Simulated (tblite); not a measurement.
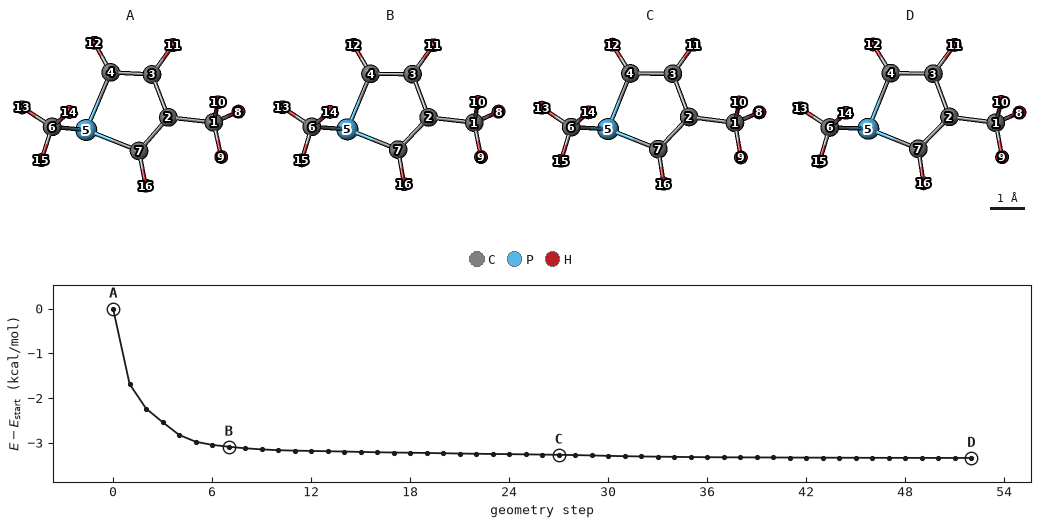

Frames of a relaxation of C₆H₉P, marked on the history of the run. A ball-and-stick model, seen from a free direction.

Computed with GFN2-xTB geometry optimisation, gas phase (tblite 0.8.0). 

Q: Describe the path.

A: H16 moves most after the best rigid fit: 0.13 Å. Largest moves by element: H 0.13 Å, C 0.11 Å, P 0.09 Å. Among the contacts that change: C4–P5 1.885 → 1.806 Å, P5–C7 1.868 → 1.803 Å, P5–C6 1.841 → 1.859 Å, C3–H11 1.095 → 1.080 Å. Bond angles that change, for instance: C2–C3–C4 117.5° → 114.4°, P5–C6–H14 113.3° → 110.5°, P5–C4–H12 125.8° → 123.2°. Over 52 geometry steps the energy falls by 3.33 kcal/mol. From step 0 to 7: H16 moves most (0.07 Å), energy −3.09 kcal/mol. From step 7 to 27: H16 moves most (0.07 Å), energy −0.18 kcal/mol. From step 27 to 52: H14 moves most (0.09 Å), energy −0.07 kcal/mol.

| step | E − E(0), kcal/mol |
| --- | --- |
| 0 | 0.00 |
| 1 | -1.68 |
| 2 | -2.23 |
| 3 | -2.53 |
| 4 | -2.82 |
| 5 | -2.97 |
| 6 | -3.04 |
| 7 | -3.09 |
| 8 | -3.12 |
| 9 | -3.14 |
| 10 | -3.16 |
| 12 | -3.18 |
| 14 | -3.19 |
| 17 | -3.21 |
| 19 | -3.22 |
| 21 | -3.24 |
| 23 | -3.25 |
| 25 | -3.25 |
| 28 | -3.27 |
| 30 | -3.29 |
| 32 | -3.30 |
| 34 | -3.31 |
| 37 | -3.32 |
| 39 | -3.32 |
| 41 | -3.33 |
| 43 | -3.33 |
| 45 | -3.33 |
| 48 | -3.33 |
| 50 | -3.33 |
| 52 | -3.33 |

The GFN2-xTB geometry optimisation behind this (16 atoms in its input) took 0.32 s of wall time on one thread of Arm Neoverse V1, with a peak memory of 0.18 GiB. The host was shared with other jobs.
